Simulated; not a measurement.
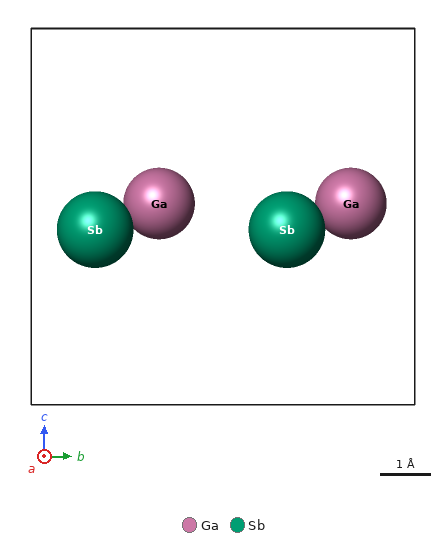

Fig. 1: The input geometry (spheres-only view of the 1 × 2 repeat of the cell, with the vacuum cut short, along the a axis).

**Single-point calculation of GaSb**

System: GaSb (slab, 2 atoms in the cell).
Method: DFT PBE+D3(BJ), scalar-relativistic, plane waves, PAW, no spin polarisation.

Figures and captions count atoms from 1; the log counts them from 0 in places.

### Input
```yaml
crystal:
  lattice:
    - [4.4293168774, 0.0, 0.0]
    - [-2.2146584387, 3.8359009372, 0.0]
    - [0.0, 0.0, 28.0]
  atoms:
    - { symbol: Ga, position: [0.3333333333, 0.6666666667, 0.5093214286] }
    - { symbol: Sb, position: [0.6666666667, 0.3333333333, 0.4906785714] }
  periodic: [true, true, false]
basis:
  ecutwfc: 420
kpoints:
  mp_grid: { grid: [6, 6, 1] }
hamiltonian:
  xc: pbe
  dispersion: d3bj
scf:
  occupations: { method: gaussian, width: 0.1 }
output:
  forces: true
  stress: true
  eigenvalues: true
```

Command:
```bash
dft run input.yaml --threads 1 --pin off --max-ram 2560MiB --backend cpu --events-out ev --progress --plain --runs-dir out
```

### Output
```
Engine: dft, x86_64-unknown-linux-gnu
Pseudopotentials: kind: paw
Pseudopotential: Ga, paw, valence charge 13, recommended cutoff 420 eV (normal), Ga.paw
Pseudopotential: Sb, paw, valence charge 15, recommended cutoff 420 eV (normal), Sb.paw
Functional definition: PBE
  parameter kappa = 0.804
  parameter beta = 0.06672455060314922
  exchange = pbe_x(kappa = kappa, mu = beta*pi^2/3)
  correlation = pbe_c(beta = beta)
Crystal: 2 atoms, lattice volume = 475.732 Å³
Basis set: ecut = 420 eV, 9375 PW (Γ), exchange–correlation on 60×60×384 points (8 copies of the dense FFT grid, shifted against one another)
Bands: 18, of which v1, the nominal top of the filled ones, is band 14 counted from 1 (13 counted from 0)
Symmetry: 6 space group operations
Space group: P3m1 (ITA 156), of the structure as read, at distance tolerance 7.8e-5 Å
k-points: 7 of 36 (time reversal used)
Non-local potential: Ga, projectors of the file, l = 0: 2, l = 1: 2, l = 2: 3, l = 3: 1
Non-local potential: Sb, projectors of the file, l = 0: 2, l = 1: 2, l = 2: 2, l = 3: 2
PAW form: soft (Blöchl's): semilocal exchange-correlation on the pseudo side does not see the compensation charge
PAW one-centre angular grid: Ga, 590 points (default); XC on 64 Gauss nodes
PAW one-centre angular grid: Sb, 590 points (default); XC on 64 Gauss nodes
Initial density: superposition of atomic densities (neutral atoms: chi_scale 0, normalization atom), corrected by the library's trained network
Initial wavefunctions: pseudopotential atomic-orbital guess
Functional: x = pbe(κ = 0.804, μ = 0.2195149727645171), c = pbe(β = 0.06672455060314922)
SCF iter   1: F=—  HF=-10267.293986 eV  |F-HF|=—  |Δ(HF+E_count)|=         —  Δρ=8.85e-4  dr2=1.25e-2  ethr=1.77e-3  ⟨swp⟩=9.7  Hψ=825  notcnv=0
preconditioner: auto → LDOS  [insulator: Δε(μ)=0.205 eV  Ē_g=13.758 eV  σ=0.100 eV  W_gap=0.85  n_scr=44 (ndim 8)  ℏωp=7.2 eV  f_vac=0.819  D(μ)=0.31/eV (n_scr^D=2)  ε∞_Penn≈1.3  β→1.0]
SCF iter   2: F=—  HF=-10267.295639 eV  |F-HF|=—  |Δ(HF+E_count)|=   1.65e-3  Δρ=8.47e-4  dr2=1.84e-2  ethr=4.46e-5  ⟨swp⟩=4.1  Hψ=397  notcnv=0
SCF iter   3: F=—  HF=-10267.292578 eV  |F-HF|=—  |Δ(HF+E_count)|=   3.06e-3  Δρ=2.90e-4  dr2=1.67e-3  ethr=4.46e-5  ⟨swp⟩=3.6  Hψ=257  notcnv=0
SCF iter   4: F=—  HF=-10267.292312 eV  |F-HF|=—  |Δ(HF+E_count)|=   2.66e-4  Δρ=5.81e-5  dr2=1.95e-5  ethr=5.98e-6  ⟨swp⟩=3.6  Hψ=253  notcnv=0
SCF iter   5: F=—  HF=-10267.292356 eV  |F-HF|=—  |Δ(HF+E_count)|=   4.44e-5  Δρ=2.20e-5  dr2=1.72e-6  ethr=6.95e-8  ⟨swp⟩=2.9  Hψ=271  notcnv=0
SCF iter   6: F=—  HF=-10267.292357 eV  |F-HF|=—  |Δ(HF+E_count)|=   5.46e-7  Δρ=8.16e-6  dr2=3.05e-7  ethr=6.13e-9  ⟨swp⟩=2.9  Hψ=217  notcnv=0
SCF iter   7: F=-10267.292357 eV  HF=-10267.292357 eV  |F-HF|=1.94e-7  |Δ(HF+E_count)|=   1.90e-7  Δρ=2.19e-6  dr2=1.84e-8  ethr=3.57e-10  ⟨swp⟩=12.9  Hψ=762  notcnv=0
SCF 1 converged in 7 iterations: F = -10267.292357 eV  dr2 = 1.84e-8
  greatest PAW one-centre occupation: 0.995 electrons in one spin orbital (limit 2), on the Sb atom at site 1 (counted from 0), in its partial waves of l = 2
SCF converged after 7 iterations
Free energy (F): -10267.292357 eV
Harris-Foulkes:  -10267.292357 eV  (|F-HF|=1.94e-7)
Internal energy: -10267.290556 eV  (E = F + TS)
E sigma→0 (E₀):  -10267.291457 eV
Entropy (-TS):   -0.001801 eV (-0.900 meV/atom)
Fermi energy:    -4.822053 eV
--- Per-component energies (eV) ---
  E_band       = -599.706160
  E_kinetic    = 320.704525
  E_local      = -30231.197289  (includes V_loc(G=0)·N_el)
  E_nonlocal   = 786.016194
  E_hartree    = 14790.527867
  E_xc         = -205.969998
  E_vxc        = -151.925947  (∫ρ·V_xc dr)
  E_paw        = -6563.298893  (= ΣΔE_a)
  E_vpaw       = -904.357861  (= ΣTr[D̂ρ^β])
  E_aug_tail   = -0.000118  (compensation charges beyond the density's cutoff)
  E_ewald      = 10836.198259
  E_disp       = -0.271106  (pairwise vdW)
  E_smearing   = -0.001801  (= −TS)
  E_closure    = -0.000000  (closes the sum)
  Σ components = -10267.292357   (vs F -10267.292357, Δ=0.00e0)
--- Forces (eV/Å), atoms counted from 1 ---
  atom   1  Ga     0.00000000    -0.00000000     0.29314729
  atom   2  Sb     0.00000000     0.00000000    -0.29316641
  max |Σ_I F_I| component: 1.91e-5 eV/Å
--- 2D stress c σ (N/m, compression-positive) ---
       -0.539484       0.000000       0.000000
        0.000000      -0.539484       0.000000
        0.000000       0.000000       0.000000
  P = ½ c Tr σ = -0.5395 N/m
--- Band table (eV; the first three rows and the last of 7) ---
  k-point 0: bands = ["-33.1455", "-33.1455", "-33.0680", "-33.0680", "-33.0635", "-19.7037", "-19.6439", "-19.6439", "-19.6018", "-19.6018", "-14.9351", "-7.2131", "-5.3171", "-5.3171", "-4.7416", "-1.6618", "-0.9911", "-0.9911"]
  k-point 1: bands = ["-33.1457", "-33.1447", "-33.0683", "-33.0680", "-33.0629", "-19.6988", "-19.6469", "-19.6435", "-19.6037", "-19.5976", "-14.7035", "-7.9843", "-6.3790", "-5.7327", "-3.2262", "-1.6016 (-1.6016°)", "-0.8950", "-0.1020"]
  k-point 2: bands = ["-33.1463", "-33.1430", "-33.0688", "-33.0681", "-33.0617", "-19.6888", "-19.6532", "-19.6431", "-19.6076", "-19.5886", "-14.0793", "-9.8631", "-6.3396", "-5.9082", "-3.3420", "-2.2501", "-0.0247", "0.8474"]
  k-point 6: bands = ["-33.1445", "-33.1439", "-33.0688", "-33.0686", "-33.0608", "-19.6751", "-19.6616", "-19.6444", "-19.6119", "-19.5815", "-13.2898", "-11.0104", "-7.9210", "-4.9298", "-3.5222", "-0.0353", "0.2955", "0.9708"]
  ° read free of the cell's end (the report's vacuum.weakly_bound_levels)
```

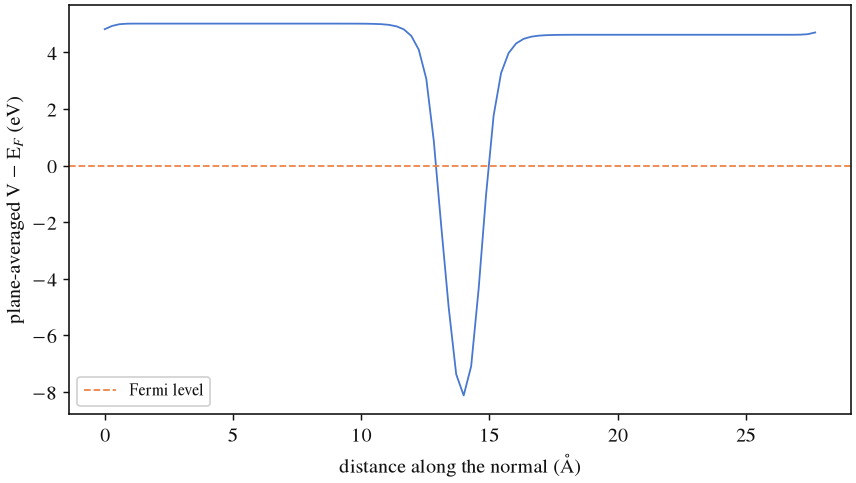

Fig. 2: Plane average of the electrostatic potential energy of an electron across the cell, from the Fermi level. The vacuum level lies 4.63 eV above the Fermi level on the upper side and 5.02 eV on the lower.

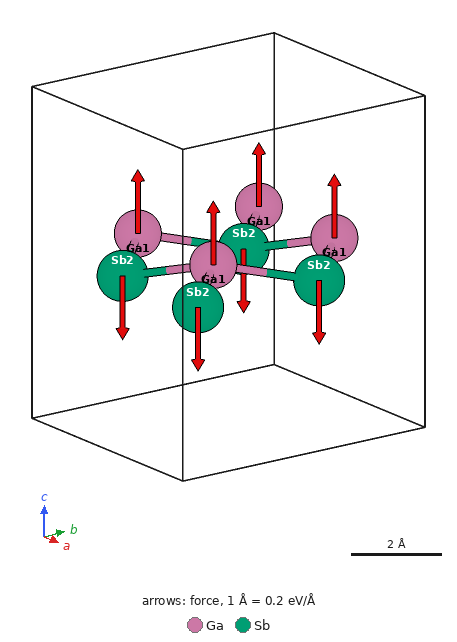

Fig. 3: Forces on the atoms as red arrows (ball-and-stick view of the 2 × 2 repeat of the cell, with the vacuum cut short, seen slightly off an axis; atoms are numbered from 1 in the order of the input). The largest act on Sb2 (0.29 eV/Å); Ga1 (0.29 eV/Å). The geometry is not a stationary point of this energy.

### Key numbers

| quantity | value |
| --- | --- |
| outcome | converged |
| electrons treated | 28 |
| free energy | −10267.2924 eV |
| work function, top face | 4.63 eV |
| work function, bottom face | 5.02 eV |
| Fermi energy | −4.822 eV |
| gap on the k-point mesh | 0.19 eV |
| work function (upper face) | 4.63 eV |
| largest force (length of the vector) | 0.293 eV/Å |
| hardware | 1 thread of AMD EPYC (Zen 5), 64 GiB of memory available, shared host |
| wall time | 2.1 s |
| peak memory | 0.56 GiB |
